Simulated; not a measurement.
# honeycomb BAs monolayer: electron bands in an electric field

Honeycomb BAs monolayer; a = 3.375 Å in the plane. Calculated with the PBE functional (a plane-wave cutoff of 420 eV and 18 × 18 × 1 k-points). The field stands at right angles to the layer. Each panel has its zero at its own valence-band top.

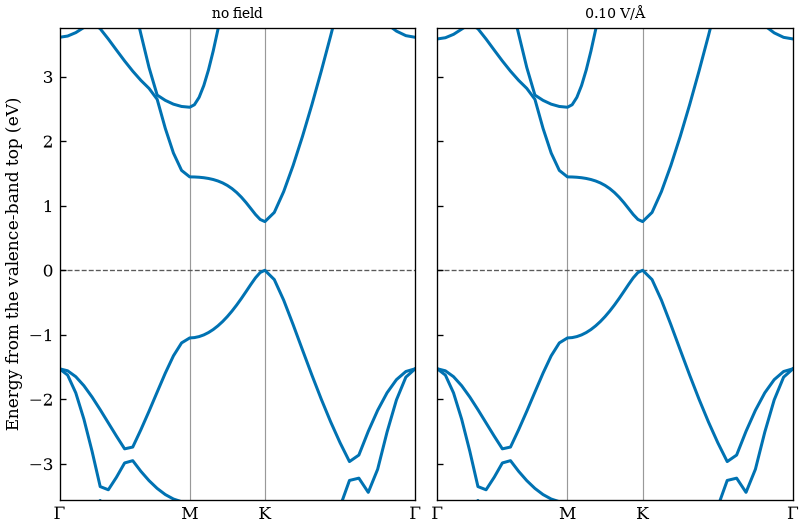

```
   field  gap on the path (eV)  smallest vertical gap (eV)  valence top  conduction bottom
no field                  0.75                        0.75            K                  K
0.10 V/Å                  0.75                        0.75            K                  K
```

The gap on this path changes by less than 0.01 eV. Gaps from PBE tend to fall short of measured ones, often by a third or more. Spin–orbit coupling isn't included.

Measured cost of the runs behind these results (PBE-D3(BJ), BAs, 2 atoms, k-mesh 18×18×1, cutoff 420 eV), all on 2 threads of Arm Neoverse V2, shared host:

| run | wall time |
| --- | --- |
| SCF, bands and DOS | 5.8 s |
| SCF and bands | 5.9 s |
